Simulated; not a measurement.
## Run report: Si$_{2}$N$_{2}$H$_{4}$, geometry relaxation

System: Si$_{2}$N$_{2}$H$_{4}$.
Method: RKS PBE0-D4/def2-TZVPP.

Figures and captions count atoms from 1; the log counts them from 0 in places.

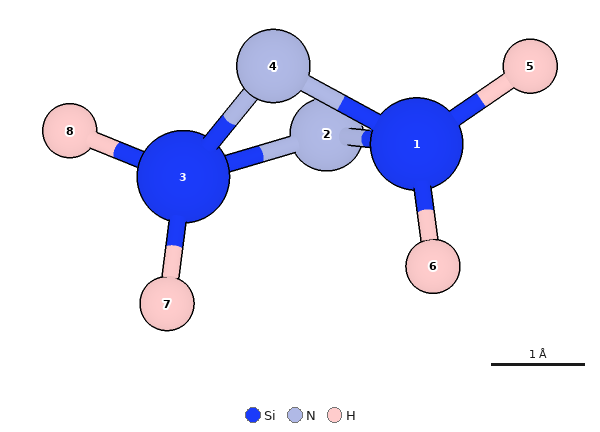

The input geometry (ball-and-stick view, seen at a tilt; atoms are numbered from 1 in the order of the input).

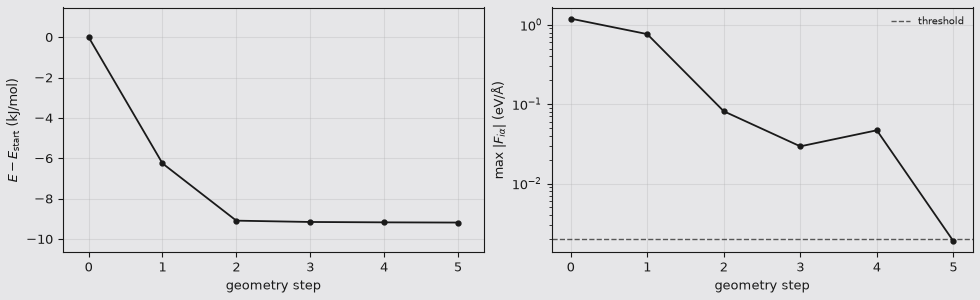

Progress of the relaxation, step by step (the first geometry is step 0 here and step 1 in the log).

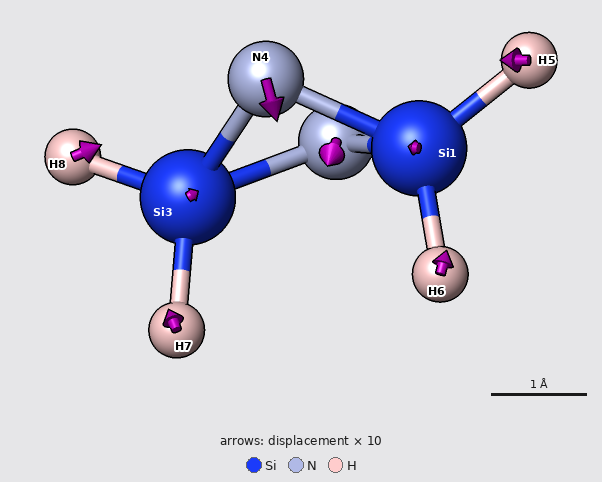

The starting structure with the displacements as pink arrows, magnified 10 times (ball-and-stick view, seen at a tilt). The two geometries are laid on each other by the best rigid fit. The largest moves after the best rigid fit, 0.048 Å, are those of N2 and N4. By element the largest moves are N 0.048 Å, H 0.035 Å, Si 0.014 Å. Among the contacts that change: N2–Si3 1.771 → 1.729 Å, Si1–H6 1.502 → 1.483 Å, Si1–H5 1.493 → 1.476 Å. Over 5 geometry steps the energy falls by 9.18 kJ/mol. Largest force component: 1.2 eV/Å at the start, 0.0019 eV/Å at the end. (Atoms are counted from 1 in the order of the input.)

The input and output of the run follow.

The input:
```yaml
crystal:
  periodic: [false, false, false]
  atoms:
    - { symbol: Si, position_ang: [-1.20540996, 0.26905427, 0.51462868] }
    - { symbol: "N", position_ang: [-0.41090355, -0.30951343, -0.95818701] }
    - { symbol: Si, position_ang: [1.25841679, -0.00139841, -0.45457526] }
    - { symbol: "N", position_ang: [0.19065591, -0.80265197, 0.70862933] }
    - { symbol: H, position_ang: [-2.54603821, -0.30913608, 0.8273958] }
    - { symbol: H, position_ang: [-1.09513494, 1.71577336, 0.90287484] }
    - { symbol: H, position_ang: [1.71364749, 1.40746572, -0.20207274] }
    - { symbol: H, position_ang: [2.31786646, -0.84304346, -1.08593364] }
basis:
  gaussian: { orbitals: def2-TZVPP }
hamiltonian:
  xc: pbe0
  dispersion: d4
relax:
  f_tol: 0.002
  max_steps: 150
```

Run as:
```bash
dft run input.yaml --threads 4 --pin off --max-ram 10240MiB --backend cpu --events-out ev --progress --plain --runs-dir out
```

What the program printed:
```
The last accepted step is kept in [file] (removed where the run ends without a failure and the disk answers)
Engine: dft, x86_64-unknown-linux-gnu
Functional definition: PBE0
  parameter a = 0.25
  parameter kappa = 0.804
  parameter beta = 0.06672455060314922
  exchange = (1 - a)*pbe_x(kappa = kappa, mu = beta*pi^2/3) + a*exact_x
  correlation = pbe_c(beta = beta)
1128 factors; their error is unknown
mean field evaluation 1: about -18783.8312 eV, gradient 5.4e1 eV
mean field evaluation 2: about -18762.1145 eV, gradient 1.1e2 eV
mean field evaluation 4: about -18790.1170 eV, gradient 1.9e0 eV
mean field evaluation 8: about -18790.1612 eV, gradient 3.5e-2 eV
mean field evaluation 16: about -18790.1612 eV, gradient 2.0e-5 eV
mean field -18790.16118272 eV, -690.5256870363 hartree, gradient 2.0e-5 eV, S^2 0.000000; 0 other end points of the search recorded, 0 dependent functions left out
the calculation of the forces begins
reference -18790.16121429 eV, -690.5256881966 hartree; 23, 23 occupied and 179, 179 virtual orbitals, 1128 factors
relax step   1: F+E_penalty+E_count = -18790.32412866 eV  Δ(F+E_penalty+E_count) = +0.000e0 eV  max|allowed force component| = 1.199e0 eV/Å  Δτ_max = 0.0000 Å  (30 SCF iters, accepted)
these checks for a lower state are left out or cut short: starts, cluster_reference, orbital_swaps, neighbouring_geometries, increment
1128 factors; their error is unknown
mean field -18790.22579843 eV, -690.5280616200 hartree, gradient 2.0e-5 eV, S^2 0.000000; 0 other end points of the search recorded, 0 dependent functions left out
the calculation of the forces begins
reference -18790.22582983 eV, -690.5280627737 hartree; 23, 23 occupied and 179, 179 virtual orbitals, 1128 factors
relax step   2: F+E_penalty+E_count = -18790.38893899 eV  Δ(F+E_penalty+E_count) = -6.481e-2 eV  max|allowed force component| = 7.651e-1 eV/Å  Δτ_max = 0.0221 Å  (34 SCF iters, accepted)
these checks for a lower state are left out or cut short: starts, cluster_reference, orbital_swaps, neighbouring_geometries, increment
1128 factors; their error is unknown
mean field evaluation 32: about -18790.2552 eV, gradient 2.0e-5 eV
mean field -18790.25521744 eV, -690.5291427485 hartree, gradient 2.0e-5 eV, S^2 0.000000; 0 other end points of the search recorded, 0 dependent functions left out
the calculation of the forces begins
reference -18790.25524861 eV, -690.5291438940 hartree; 23, 23 occupied and 179, 179 virtual orbitals, 1128 factors
relax step   3: F+E_penalty+E_count = -18790.41832400 eV  Δ(F+E_penalty+E_count) = -2.939e-2 eV  max|allowed force component| = 8.149e-2 eV/Å  Δτ_max = 0.0243 Å  (34 SCF iters, accepted)
these checks for a lower state are left out or cut short: starts, cluster_reference, orbital_swaps, neighbouring_geometries, increment
1128 factors; their error is unknown
mean field -18790.25606161 eV, -690.5291737712 hartree, gradient 1.9e-5 eV, S^2 0.000000; 0 other end points of the search recorded, 0 dependent functions left out
the calculation of the forces begins
reference -18790.25609281 eV, -690.5291749179 hartree; 23, 23 occupied and 179, 179 virtual orbitals, 1128 factors
relax step   4: F+E_penalty+E_count = -18790.41900211 eV  Δ(F+E_penalty+E_count) = -6.781e-4 eV  max|allowed force component| = 2.941e-2 eV/Å  Δτ_max = 0.0075 Å  (34 SCF iters, accepted)
these checks for a lower state are left out or cut short: starts, cluster_reference, orbital_swaps, neighbouring_geometries, increment
1128 factors; their error is unknown
mean field -18790.25635456 eV, -690.5291845368 hartree, gradient 1.1e-5 eV, S^2 0.000000; 0 other end points of the search recorded, 0 dependent functions left out
the calculation of the forces begins
reference -18790.25638578 eV, -690.5291856843 hartree; 23, 23 occupied and 179, 179 virtual orbitals, 1128 factors
relax step   5: F+E_penalty+E_count = -18790.41919257 eV  Δ(F+E_penalty+E_count) = -1.905e-4 eV  max|allowed force component| = 4.688e-2 eV/Å  Δτ_max = 0.0130 Å  (35 SCF iters, accepted)
these checks for a lower state are left out or cut short: starts, cluster_reference, orbital_swaps, neighbouring_geometries, increment
1128 factors; their error is unknown
mean field -18790.25652481 eV, -690.5291907935 hartree, gradient 1.9e-5 eV, S^2 0.000000; 0 other end points of the search recorded, 0 dependent functions left out
the calculation of the forces begins
reference -18790.25655605 eV, -690.5291919415 hartree; 23, 23 occupied and 179, 179 virtual orbitals, 1128 factors
relax step   6: F+E_penalty+E_count = -18790.41930160 eV  Δ(F+E_penalty+E_count) = -1.090e-4 eV  max|allowed force component| = 1.879e-3 eV/Å  Δτ_max = 0.0019 Å  (34 SCF iters, accepted)
1128 factors; their error is unknown
mean field evaluation 64: about -18790.2192 eV, gradient 5.0e-1 eV
mean field -18790.25652481 eV, -690.5291907935 hartree, gradient 7.0e-5 eV, S^2 0.000000; 1 other end points of the search recorded, 0 dependent functions left out
the calculation of the forces begins
reference -18790.25655605 eV, -690.5291919415 hartree; 23, 23 occupied and 179, 179 virtual orbitals, 1128 factors
Total energy: -18790.41933284 eV, -690.5351738781 hartree
Atom 0 at    -1.194096     0.262873     0.508722 Å, force     0.000775    -0.000995    -0.000577 eV/Å
Atom 1 at    -0.394568    -0.278894    -0.925208 Å, force     0.000205    -0.001105     0.000822 eV/Å
Atom 2 at     1.245189    -0.004884    -0.450837 Å, force    -0.001128    -0.000787     0.000177 eV/Å
Atom 3 at     0.189317    -0.757545     0.692642 Å, force    -0.000525    -0.000511    -0.001184 eV/Å
Atom 4 at    -2.515535    -0.319764     0.813253 Å, force     0.000577    -0.000169    -0.000257 eV/Å
Atom 5 at    -1.108416     1.690765     0.900249 Å, force    -0.000350     0.001879     0.000683 eV/Å
Atom 6 at     1.716667     1.380659    -0.211073 Å, force     0.001063     0.001724     0.000125 eV/Å
Atom 7 at     2.284543    -0.846661    -1.074987 Å, force    -0.000618    -0.000037     0.000211 eV/Å
Dipole moment:     0.077596     0.391829     0.087920 e Å
```

Trajectory as extended XYZ (Å, eV, eV/Å), 6 frames, from step=1 to step=6:
```
8
Properties=species:S:1:pos:R:3:forces:R:3 step=1 energy=-18790.32413
Si   -1.2054    0.2691    0.5146    0.8247  -0.6542  -0.4911
N    -0.4109   -0.3095   -0.9582    0.5149   0.3943   1.1988
Si    1.2584   -0.0014   -0.4546   -1.0432  -0.4492   0.2435
N     0.1907   -0.8027    0.7086   -0.2368   1.0104  -0.8836
H    -2.5460   -0.3091    0.8274    0.2830   0.1385  -0.0611
H    -1.0951    1.7158    0.9029   -0.0225  -0.3210  -0.0869
H     1.7136    1.4075   -0.2021   -0.1029  -0.3122  -0.0552
H     2.3179   -0.8430   -1.0859   -0.2172   0.1934   0.1356
8
Properties=species:S:1:pos:R:3:forces:R:3 step=2 energy=-18790.38894
Si   -1.1962    0.2662    0.5105    0.5389  -0.4621  -0.3312
N    -0.4059   -0.3003   -0.9481    0.3257   0.2247   0.7651
Si    1.2485   -0.0021   -0.4512   -0.6951  -0.3266   0.1542
N     0.1902   -0.7890    0.7037   -0.1582   0.6213  -0.5753
H    -2.5252   -0.3051    0.8211    0.0629   0.0388  -0.0112
H    -1.0893    1.6989    0.8958   -0.0052  -0.0744  -0.0201
H     1.7016    1.3925   -0.2021   -0.0239  -0.0723  -0.0128
H     2.2995   -0.8347   -1.0768   -0.0452   0.0506   0.0313
8
Properties=species:S:1:pos:R:3:forces:R:3 step=3 energy=-18790.41832
Si   -1.1878    0.2606    0.5058   -0.0783   0.0169   0.0332
N    -0.3974   -0.2860   -0.9304    0.0118  -0.0266   0.0375
Si    1.2383   -0.0057   -0.4486    0.0815  -0.0006  -0.0296
N     0.1889   -0.7666    0.6942   -0.0175  -0.0025  -0.0440
H    -2.5127   -0.3103    0.8150   -0.0104  -0.0023   0.0031
H    -1.0880    1.6886    0.8923   -0.0090   0.0110   0.0065
H     1.6963    1.3830   -0.2030    0.0129   0.0086  -0.0021
H     2.2855   -0.8370   -1.0725    0.0090  -0.0044  -0.0046
8
Properties=species:S:1:pos:R:3:forces:R:3 step=4 energy=-18790.41900
Si   -1.1908    0.2611    0.5070   -0.0255   0.0085   0.0117
N    -0.3964   -0.2849   -0.9283    0.0101  -0.0103   0.0286
Si    1.2414   -0.0059   -0.4498    0.0277   0.0026  -0.0092
N     0.1886   -0.7645    0.6928   -0.0108   0.0068  -0.0294
H    -2.5154   -0.3118    0.8156   -0.0018  -0.0058  -0.0011
H    -1.0950    1.6894    0.8950   -0.0050   0.0027   0.0026
H     1.7033    1.3822   -0.2058    0.0058   0.0015  -0.0016
H     2.2875   -0.8390   -1.0738   -0.0005  -0.0059  -0.0016
8
Properties=species:S:1:pos:R:3:forces:R:3 step=5 energy=-18790.41919
Si   -1.1923    0.2633    0.5082   -0.0469  -0.0287   0.0084
N    -0.3951   -0.2798   -0.9264    0.0056   0.0015   0.0139
Si    1.2437   -0.0041   -0.4500    0.0338  -0.0375  -0.0233
N     0.1894   -0.7590    0.6933   -0.0035   0.0090  -0.0115
H    -2.5147   -0.3190    0.8132    0.0126   0.0078  -0.0022
H    -1.1071    1.6903    0.8996    0.0051   0.0187   0.0037
H     1.7152    1.3805   -0.2106    0.0023   0.0190   0.0048
H     2.2841   -0.8458   -1.0745   -0.0090   0.0102   0.0063
8
Properties=species:S:1:pos:R:3:forces:R:3 step=6 energy=-18790.41930
Si   -1.1941    0.2629    0.5087    0.0008  -0.0010  -0.0006
N    -0.3946   -0.2789   -0.9252    0.0002  -0.0011   0.0008
Si    1.2452   -0.0049   -0.4508   -0.0011  -0.0008   0.0002
N     0.1893   -0.7575    0.6926   -0.0005  -0.0005  -0.0012
H    -2.5155   -0.3198    0.8133    0.0006  -0.0002  -0.0003
H    -1.1084    1.6908    0.9002   -0.0003   0.0019   0.0007
H     1.7167    1.3807   -0.2111    0.0011   0.0017   0.0001
H     2.2845   -0.8467   -1.0750   -0.0006   0.0000   0.0002
```

Key numbers:

```tsv
quantity	value
outcome	converged
total energy	−18790.4193 eV
mean-field energy	−18790.2566 eV
SCF solution under orbital rotations	stable
largest force (length of the vector) at the end	0.002 eV/Å
hardware	4 threads of Intel Xeon @ 2.50GHz (Skylake/Cascade Lake), 256 GiB of memory available, shared host
wall time	32 s (CPU time 1.9 min)
peak memory	0.52 GiB
```
